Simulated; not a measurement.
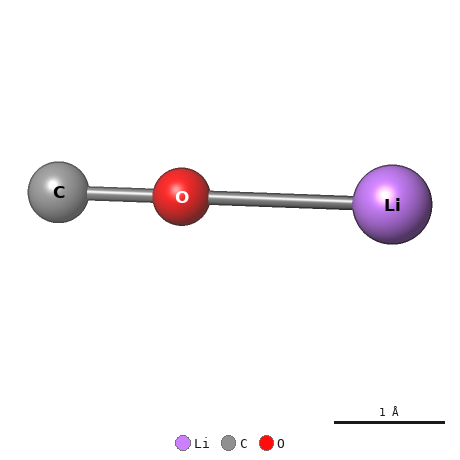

Distant atoms are faded towards the background colour. Charge +1, singlet. The computed structure is the end point of a PBE0-D4/def2-TZVP optimisation. Masses are those of the most abundant isotopes; constants are for the rigid equilibrium geometry.

> What kind of rotor is it, and what are its rotational constants in MHz?

A linear rotor (C∞v) with B = 12027 MHz.

The PBE0-D4/def2-TZVP relaxation behind this (3 atoms in its input) took 2.5 s of wall time on 2 threads (processor not recorded). The program was a development build.
